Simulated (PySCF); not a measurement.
C5H10OSi3

```
atom    x (Å)    y (Å)    z (Å)
   C  -0.9363   1.4281  -2.6338
   C  -0.6883   1.0222  -1.5295
  Si  -0.2903   0.3480   0.1609
   C  -0.0494   1.8680   1.2084
   C   0.1542   2.8334   1.8957
   O  -1.6457  -0.3638   0.7327
  Si  -2.9702  -1.2747   0.8621
  Si   1.4065  -1.2187   0.2484
   C   2.9993  -0.4796  -0.4742
   H  -1.1601   1.7936  -3.5954
   H   0.3163   3.6846   2.4935
   H  -3.7698  -1.0864  -0.3469
   H  -2.5150  -2.6610   0.9905
   H  -3.6468  -0.7971   2.0641
   H   1.6979  -1.6617   1.6242
   H   1.0939  -2.4458  -0.5078
   H   3.3207   0.3942   0.0862
   H   2.8638  -0.1722  -1.5075
   H   3.8095  -1.2019  -0.4497
```

Geometry: GFN2-xTB.

These are results of PySCF 2.14.0, PBE0/pcSseg-1, SCF density, gas phase, non-relativistic, not measurements.

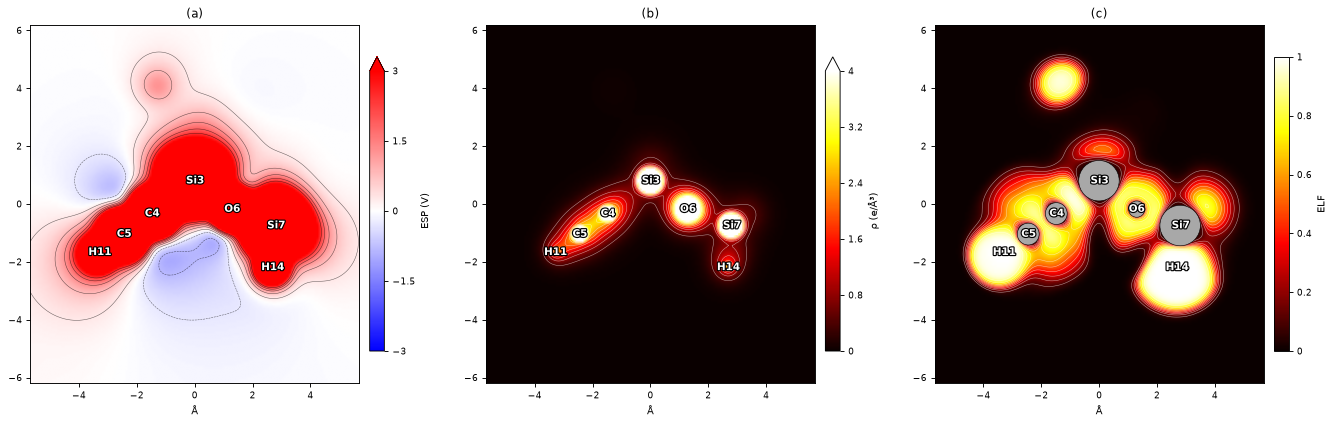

Figure 1. (a) molecular electrostatic potential; (b) total electron density; (c) electron localisation function on the plane of atoms C4, Si3 and O6. Grey discs cover the atomic cores in the ELF map.

### Describe what can be read from this map.

- The plane passes through Si, C, O and H nuclei.
- C–C (1.20 Å): the density is about 2.8 e/Å³ at the midpoint; the ELF peaks at about 0.85 between the atoms; a multiple bond.
- Si–O (1.61 Å): ρ at the midpoint is about 1.1 e/Å³; the ELF peaks at about 0.85 between the atoms, as expected for a short, strongly polar bond.
- C–Si (1.86 Å): ρ is about 0.92 e/Å³ halfway; the ELF peaks at about 0.95 between the atoms, as expected for a shared electron pair.
- C–H (1.05 Å): ρ at the midpoint is about 2.1 e/Å³; the ELF climbs to about 1 towards the hydrogen, as it does in any bond to H: a covalent bond by its length.
- Si–H (1.46 Å): the density is about 0.83 e/Å³ at the midpoint; the ELF climbs to about 1 towards the hydrogen.
- The ELF also peaks beside O6, away from the bonds: lone-pair regions.
- In this plane, outside the dense part of the molecule, the potential is most negative (−1.0 V) near C4.

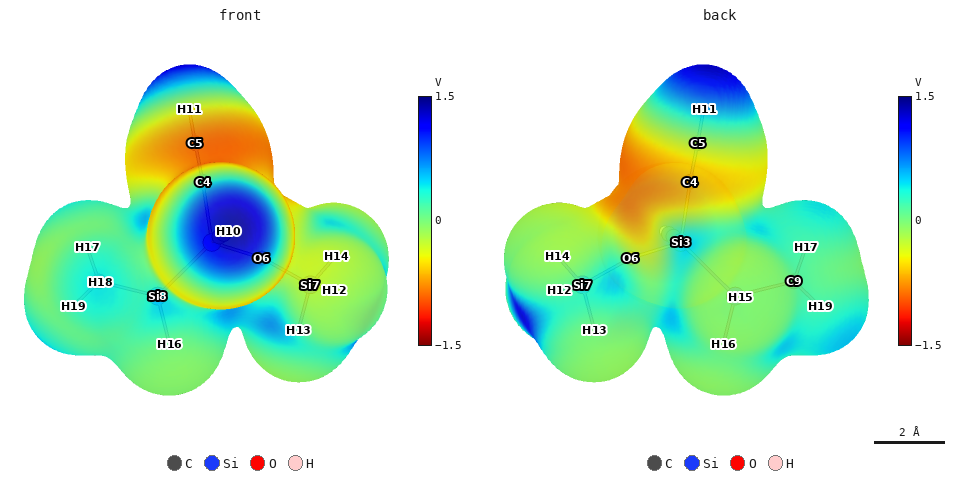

Figure 2. The molecular electrostatic potential painted on the density surface at 0.001 e/bohr³, seen from the front and from behind; the colour scale runs from red (negative) to blue (positive).

### Describe the electrostatic potential map.

The most negative region (about −0.9 V) lies over C2, C4 and C5, the most positive (about +1.3 V) over H10 and H11.

The PBE0/pcSseg-1 NMR shielding run behind this (19 atoms in its input) took 1.9 min of wall time on one thread of Arm Neoverse N1, with a peak memory of 1.1 GiB. The host was shared, so the time is rough.
